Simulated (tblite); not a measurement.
## Geometry relaxation of C4H11AlP2 (part 1 of 3)

The run: geometry relaxation of C4H11AlP2, SMILES C=C[C@@H]1C[P@@+]1([AlH3-])P. Method and program: GFN2-xTB geometry optimisation, gas phase (tblite 0.8.0).

It belongs to a series of runs on one base structure; here: phosphine turned into its AlH3 adduct.

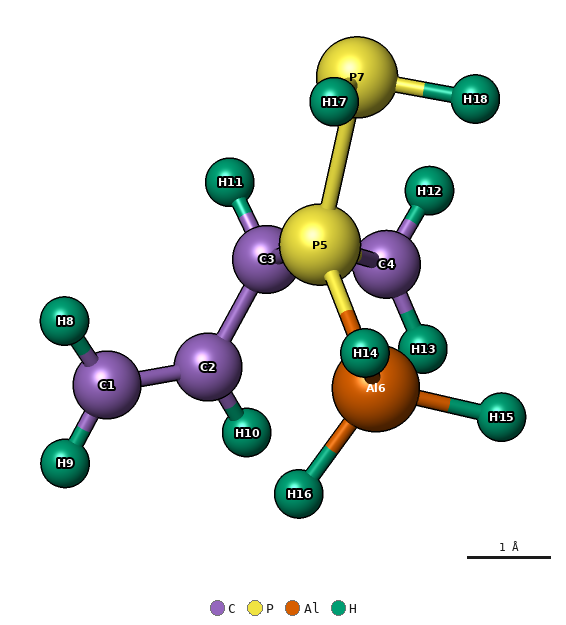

*The starting structure (ball-and-stick view, seen at a tilt; atoms are numbered from 1 in the order of the input). Sticks mark near contacts.*

Bond lengths as drawn: Al–H 1.59 to 1.60 Å, Al–P 2.28 Å, C–C 1.34 to 1.50 Å, C–H 1.09 to 1.12 Å, C–P 1.84 to 1.86 Å, H–P 1.45 to 1.46 Å and P–P 2.17 Å.

## Input file
```
{"job": {"kind": "relax", "xc": "GFN2-xTB", "basis": "xTB"}, "charge": 0, "multiplicity": 1}
C     -2.308400     0.034600     1.692600
C     -1.981900    -0.435900     0.484900
C     -1.201900     0.400000    -0.479600
C     -0.333900    -0.316400    -1.391800
P      0.571900     0.556400    -0.026600
Al     1.769200    -1.026600     1.096500
P      1.644600     2.210600    -0.923000
H     -2.023100     1.044700     2.000100
H     -2.880900    -0.581400     2.383600
H     -2.298600    -1.441400     0.217000
H     -1.669100     1.338500    -0.870600
H     -0.205800     0.146200    -2.377000
H     -0.325700    -1.428600    -1.266000
H      2.994500    -0.324600     1.856500
H      2.333700    -2.092800     0.063900
H      0.817500    -1.748600     2.167800
H      2.569100     2.332500     0.198100
H      2.520000     1.339100    -1.691300
```

The first line tells a small driver script what to run in tblite; the rest is the geometry in Å.

Launched with:
```bash
OMP_NUM_THREADS=1 python <driver script> task.json out
```

## Log
```
step      E/eV     max force
  0    -550.00842    3.331
  1    -550.27163    2.358
  2    -550.48981    1.041
  3    -550.58491    1.139
  4    -550.63742    0.645
  5    -550.66898    0.399
  6    -550.68474    0.354
  7    -550.69696    0.318
  8    -550.70732    0.215
  9    -550.71434    0.224
 10    -550.71983    0.208
 11    -550.72574    0.236
 12    -550.73305    0.223
 13    -550.74009    0.246
 14    -550.74584    0.204
 15    -550.75035    0.146
 16    -550.75406    0.152
 17    -550.75743    0.154
 18    -550.76069    0.132
 19    -550.76371    0.130
 20    -550.76625    0.094
 21    -550.76842    0.104
 22    -550.77103    0.124
 23    -550.77513    0.192
 24    -550.78100    0.242
 25    -550.78763    0.207
 26    -550.79348    0.155
 27    -550.79760    0.162
 28    -550.80051    0.124
 29    -550.80277    0.113
 30    -550.80419    0.081
 31    -550.80521    0.072
 32    -550.80637    0.100
 33    -550.80789    0.134
 34    -550.80959    0.123
 35    -550.81104    0.087
 36    -550.81220    0.097
 37    -550.81345    0.104
 38    -550.81519    0.129
 39    -550.81727    0.105
 40    -550.81909    0.094
 41    -550.82062    0.087
 42    -550.82230    0.108
 43    -550.82468    0.147
 44    -550.82874    0.216
 45    -550.83483    0.259
 46    -550.84099    0.157
 47    -550.84546    0.186
 48    -550.84742    0.227
 49    -550.85117    0.188
 50    -550.85369    0.134
 51    -550.85785    0.140
 52    -550.86182    0.194
 53    -550.86526    0.169
 54    -550.86881    0.125
 55    -550.87231    0.114
 56    -550.87520    0.152
 57    -550.87769    0.179
 58    -550.88074    0.138
 59    -550.88460    0.149
 60    -550.88660    0.154
 61    -550.89002    0.104
 62    -550.89275    0.112
 63    -550.89554    0.114
 64    -550.89812    0.169
 65    -550.90046    0.135
 66    -550.90292    0.104
 67    -550.90501    0.103
 68    -550.90684    0.101
 69    -550.90921    0.124
 70    -550.91169    0.121
 71    -550.91350    0.078
 72    -550.91474    0.092
 73    -550.91561    0.075
 74    -550.91630    0.058
 75    -550.91698    0.063
 76    -550.91784    0.075
 77    -550.91927    0.093
 78    -550.92080    0.085
 79    -550.92191    0.077
 80    -550.92268    0.084
 81    -550.92335    0.073
 82    -550.92407    0.079
 83    -550.92488    0.094
 84    -550.92572    0.077
 85    -550.92657    0.078
 86    -550.92745    0.080
 87    -550.92861    0.101
 88    -550.93010    0.117
 89    -550.93172    0.103
 90    -550.93293    0.069
 91    -550.93383    0.064
 92    -550.93468    0.086
 93    -550.93594    0.108
 94    -550.93768    0.107
 95    -550.93957    0.127
 96    -550.94099    0.102
 97    -550.94214    0.094
 98    -550.94317    0.099
 99    -550.94457    0.095
100    -550.94603    0.114
101    -550.94769    0.108
102    -550.94953    0.139
103    -550.95150    0.121
104    -550.95342    0.120
105    -550.95476    0.142
106    -550.95713    0.112
107    -550.95877    0.075
108    -550.96044    0.068
109    -550.96107    0.094
110    -550.96223    0.115
111    -550.96408    0.088
112    -550.96549    0.085
113    -550.96660    0.100
114    -550.96742    0.118
115    -550.96825    0.098
116    -550.96906    0.064
117    -550.96958    0.067
118    -550.96997    0.059
119    -550.97041    0.048
120    -550.97085    0.059
121    -550.97183    0.075
122    -550.97289    0.103
123    -550.97398    0.106
124    -550.97488    0.085
125    -550.97571    0.074
126    -550.97647    0.069
127    -550.97708    0.047
128    -550.97753    0.041
129    -550.97798    0.060
130    -550.97859    0.079
131    -550.97941    0.081
132    -550.98037    0.073
133    -550.98131    0.076
134    -550.98209    0.058
135    -550.98273    0.054
136    -550.98331    0.053
137    -550.98392    0.063
138    -550.98459    0.062
139    -550.98533    0.060
140    -550.98609    0.056
141    -550.98676    0.056
142    -550.98738    0.059
143    -550.98806    0.062
144    -550.98874    0.055
145    -550.98927    0.038
146    -550.98961    0.032
147    -550.98982    0.027
148    -550.98995    0.020
149    -550.99004    0.019
150    -550.99011    0.022
151    -550.99018    0.023
152    -550.99027    0.023
153    -550.99040    0.027
154    -550.99056    0.029
155    -550.99077    0.034
156    -550.99101    0.036
157    -550.99122    0.035
158    -550.99135    0.029
159    -550.99144    0.019
160    -550.99153    0.021
161    -550.99162    0.024
162    -550.99173    0.029
163    -550.99181    0.027
164    -550.99188    0.019
165    -550.99194    0.017
166    -550.99200    0.013
167    -550.99205    0.011
168    -550.99208    0.011
169    -550.99211    0.013
170    -550.99216    0.015
171    -550.99225    0.021
172    -550.99238    0.027
173    -550.99252    0.027
174    -550.99262    0.021
175    -550.99267    0.015
176    -550.99270    0.011
177    -550.99272    0.010
178    -550.99273    0.009
```

## Trajectory as extended XYZ (Å, eV, eV/Å), 27 of the 179 frames kept, from step=0 to step=178
```
18
Properties=species:S:1:pos:R:3:forces:R:3 step=0 energy=-550.00842
C    -2.3084    0.0346    1.6926   -0.0480  -0.1990  -0.3960
C    -1.9819   -0.4359    0.4849   -0.3330   0.8370   0.8920
C    -1.2019    0.4000   -0.4796   -1.6610   0.9100   0.4220
C    -0.3339   -0.3164   -1.3918    1.0130  -0.9430  -0.7420
P     0.5719    0.5564   -0.0266    0.0290   0.6830  -0.2220
Al    1.7692   -1.0266    1.0965    1.5030  -2.3420   1.8300
P     1.6446    2.2106   -0.9230    0.7200   0.0280  -0.2040
H    -2.0231    1.0447    2.0001   -0.1480  -0.5350  -0.0450
H    -2.8809   -0.5814    2.3836    0.2520   0.3780  -0.1610
H    -2.2986   -1.4414    0.2170    0.2910   0.2890  -0.2240
H    -1.6691    1.3385   -0.8706    0.1470  -0.7580   0.4640
H    -0.2058    0.1462   -2.3770    0.0810  -0.6480   0.1460
H    -0.3257   -1.4286   -1.2660    0.0890   0.9570  -0.5460
H     2.9945   -0.3246    1.8565   -0.3350   0.4480  -0.3800
H     2.3337   -2.0928    0.0639   -0.2720   0.3610  -0.3760
H     0.8175   -1.7486    2.1678   -0.2360   0.3980  -0.3750
H     2.5691    2.3325    0.1981   -0.6460  -0.3070  -0.6750
H     2.5200    1.3391   -1.6913   -0.4450   0.4450   0.5890
18
Properties=species:S:1:pos:R:3:forces:R:3 step=7 energy=-550.69696
C    -2.3325    0.0439    1.7004    0.0040   0.0280   0.0050
C    -2.0024   -0.3887    0.4943    0.0870   0.0240   0.1110
C    -1.2092    0.4237   -0.4657    0.0540  -0.0350   0.1090
C    -0.2924   -0.3051   -1.3888    0.1020   0.0050   0.0220
P     0.6135    0.5425   -0.0110   -0.0760  -0.1400  -0.1560
Al    1.9058   -1.2267    1.2447   -0.1350   0.0570  -0.0210
P     1.6229    2.2329   -0.9591    0.0320  -0.3020   0.0940
H    -2.0360    1.0318    2.0246   -0.0820  -0.0850   0.0370
H    -2.8808   -0.5637    2.4033    0.0200   0.0990  -0.1050
H    -2.2611   -1.3965    0.1826    0.0380   0.1530  -0.0340
H    -1.7010    1.3194   -0.8411    0.1470  -0.0010   0.0790
H    -0.1788    0.0749   -2.3975    0.0970   0.0330   0.0220
H    -0.2990   -1.3882   -1.3308    0.0140  -0.0140   0.0010
H     2.9830   -0.2452    1.8267    0.0130   0.0380  -0.0080
H     2.3100   -2.0723   -0.0108    0.0070  -0.0340  -0.0480
H     0.7438   -1.7305    2.1631    0.0060  -0.0290  -0.0140
H     2.5058    2.2918    0.1359   -0.1900   0.0810  -0.1280
H     2.4997    1.3624   -1.6357   -0.1390   0.1250   0.0360
18
Properties=species:S:1:pos:R:3:forces:R:3 step=14 energy=-550.74584
C    -2.3317    0.0616    1.7090   -0.0470   0.0130  -0.0350
C    -1.9661   -0.3684    0.5132   -0.1200  -0.0120   0.0060
C    -1.1620    0.4121   -0.4495    0.0530   0.1430   0.1300
C    -0.2733   -0.3247   -1.3945    0.0680  -0.0400   0.0150
P     0.6447    0.4663   -0.0092    0.0640   0.1030  -0.0450
Al    1.8954   -1.2440    1.2489    0.0780  -0.0350  -0.0660
P     1.5461    2.1815   -0.9664    0.0360   0.0270  -0.0290
H    -2.0611    1.0428    2.0645    0.0370   0.0010  -0.0170
H    -2.9120   -0.5466    2.3805   -0.0150   0.0010  -0.0360
H    -2.2418   -1.3519    0.1664   -0.0480  -0.1810   0.0820
H    -1.6113    1.3382   -0.7897    0.0650   0.1090  -0.0260
H    -0.1230    0.0830   -2.3870   -0.0070  -0.0180  -0.0110
H    -0.2950   -1.4061   -1.3514   -0.0520  -0.0760  -0.0510
H     2.9598   -0.2277    1.8044    0.0100  -0.0080   0.0290
H     2.2984   -2.0728   -0.0254    0.0190  -0.0620   0.0150
H     0.7340   -1.7462    2.1533   -0.0460  -0.0730   0.0680
H     2.4212    2.3324    0.1119   -0.0640   0.0750  -0.0240
H     2.4689    1.3769   -1.6439   -0.0300   0.0340  -0.0050
18
Properties=species:S:1:pos:R:3:forces:R:3 step=21 energy=-550.76842
C    -2.3534    0.0747    1.7004    0.0130   0.0110   0.0220
C    -1.9691   -0.3605    0.5128    0.0070  -0.0020   0.0520
C    -1.1280    0.4132   -0.4254    0.0070   0.0200   0.0010
C    -0.2584   -0.3358   -1.3831   -0.0160  -0.0200  -0.0710
P     0.6843    0.4459   -0.0150    0.0140   0.0230   0.0290
Al    1.9014   -1.2753    1.2484    0.0890  -0.0510  -0.0190
P     1.5059    2.1878   -0.9968   -0.0530  -0.0080   0.0050
H    -2.0642    1.0438    2.0689   -0.0210   0.0770  -0.0110
H    -2.9483   -0.5333    2.3573   -0.0470   0.0070   0.0090
H    -2.2407   -1.3586    0.1983    0.0050  -0.0270  -0.0850
H    -1.5162    1.3731   -0.7560   -0.0650  -0.0230   0.0270
H    -0.1014    0.0750   -2.3719   -0.0380   0.0390  -0.0810
H    -0.3193   -1.4173   -1.3723    0.0070  -0.0340   0.0740
H     2.9516   -0.2329    1.8051   -0.0110  -0.0770   0.0140
H     2.3074   -2.1132   -0.0273    0.0070  -0.0290   0.0760
H     0.7353   -1.7849    2.1587    0.0190  -0.0320  -0.0020
H     2.3522    2.4039    0.0900    0.0230   0.0690  -0.0400
H     2.4520    1.4007   -1.6570    0.0580   0.0560   0.0020
18
Properties=species:S:1:pos:R:3:forces:R:3 step=27 energy=-550.79760
C    -2.3872    0.0998    1.6928    0.0140   0.0090  -0.0490
C    -1.9567   -0.3599    0.5294    0.0330   0.0320  -0.0610
C    -1.0882    0.4078   -0.3918    0.0030   0.0070  -0.0230
C    -0.2553   -0.3366   -1.3892   -0.0640   0.0060   0.0870
P     0.7376    0.4154   -0.0300    0.0930  -0.0570  -0.0300
Al    1.9436   -1.3613    1.2560   -0.0790   0.0240   0.0340
P     1.4391    2.2004   -1.0414    0.0040   0.0280  -0.0170
H    -2.0962    1.0773    2.0435   -0.0650  -0.0130   0.0240
H    -3.0274   -0.4850    2.3310    0.0350   0.0550  -0.0110
H    -2.2292   -1.3545    0.1964    0.0300   0.0300   0.0280
H    -1.4523    1.3888   -0.6868   -0.0760  -0.0150   0.0090
H    -0.1274    0.0676   -2.3911   -0.0530  -0.0630   0.1400
H    -0.3437   -1.4173   -1.3414    0.0820   0.0190  -0.0930
H     2.9647   -0.3085    1.8378    0.0290  -0.0750  -0.0130
H     2.3514   -2.2342    0.0134    0.0240   0.0070   0.0130
H     0.7690   -1.8761    2.1619    0.0340   0.0150  -0.0500
H     2.2740    2.5777    0.0090   -0.0610  -0.0070   0.0460
H     2.4756    1.5050   -1.6646    0.0140  -0.0020  -0.0340
18
Properties=species:S:1:pos:R:3:forces:R:3 step=34 energy=-550.80959
C    -2.4047    0.1219    1.6843    0.0150   0.0010   0.0280
C    -1.9437   -0.3497    0.5383    0.0050  -0.0450   0.0260
C    -1.0689    0.4057   -0.3773    0.0110   0.0000   0.0430
C    -0.2575   -0.3451   -1.3793    0.0590   0.0280  -0.0070
P     0.7718    0.4087   -0.0448   -0.0850  -0.0360  -0.0820
Al    1.9496   -1.3901    1.2578   -0.0270  -0.0150   0.0290
P     1.4197    2.2095   -1.0688    0.0630  -0.0260   0.0200
H    -2.1295    1.1021    2.0374   -0.0400   0.0240   0.0000
H    -3.0501   -0.4605    2.3177   -0.0060   0.0240  -0.0030
H    -2.2058   -1.3463    0.2082    0.0140  -0.0400   0.0520
H    -1.4484    1.3835   -0.6635    0.0360   0.0150  -0.0490
H    -0.1570    0.0624   -2.3778    0.0200   0.0160  -0.0280
H    -0.3276   -1.4272   -1.3545    0.0000   0.0160   0.0290
H     2.9895   -0.3705    1.8489    0.0270  -0.0120   0.0110
H     2.3763   -2.2729    0.0343    0.0000  -0.0040  -0.0410
H     0.7719   -1.9069    2.1526   -0.0120   0.0340  -0.0380
H     2.2123    2.6308    0.0021   -0.0440  -0.0290  -0.0370
H     2.4934    1.5509   -1.6807   -0.0340   0.0500   0.0470
18
Properties=species:S:1:pos:R:3:forces:R:3 step=41 energy=-550.82062
C    -2.4236    0.1553    1.6863   -0.0510   0.0260  -0.0320
C    -1.9135   -0.3480    0.5732    0.0000   0.0100  -0.0070
C    -1.0398    0.3918   -0.3585    0.0150   0.0000   0.0240
C    -0.2523   -0.3507   -1.3863    0.0530  -0.0470   0.0010
P     0.8128    0.3888   -0.0800   -0.0560  -0.0250   0.0070
Al    1.9599   -1.4349    1.2551    0.0160   0.0010  -0.0490
P     1.3837    2.2131   -1.1037   -0.0050   0.0040   0.0150
H    -2.2047    1.1563    2.0217    0.0150   0.0000  -0.0660
H    -3.0911   -0.4182    2.3057    0.0440  -0.0100   0.0180
H    -2.1508   -1.3657    0.2849    0.0790   0.0220   0.0300
H    -1.4004    1.3738   -0.6574   -0.0400   0.0110   0.0720
H    -0.1761    0.0675   -2.3835   -0.0070  -0.0340  -0.0070
H    -0.3085   -1.4315   -1.3582   -0.0370  -0.0580  -0.0230
H     3.0355   -0.4685    1.8708   -0.0290   0.0050   0.0160
H     2.3981   -2.3166    0.0320   -0.0370   0.0000  -0.0250
H     0.7433   -1.9196    2.1148   -0.0130   0.0390  -0.0290
H     2.1004    2.6796   -0.0067    0.0460   0.0550   0.0260
H     2.5184    1.6338   -1.6753    0.0070   0.0020   0.0270
```
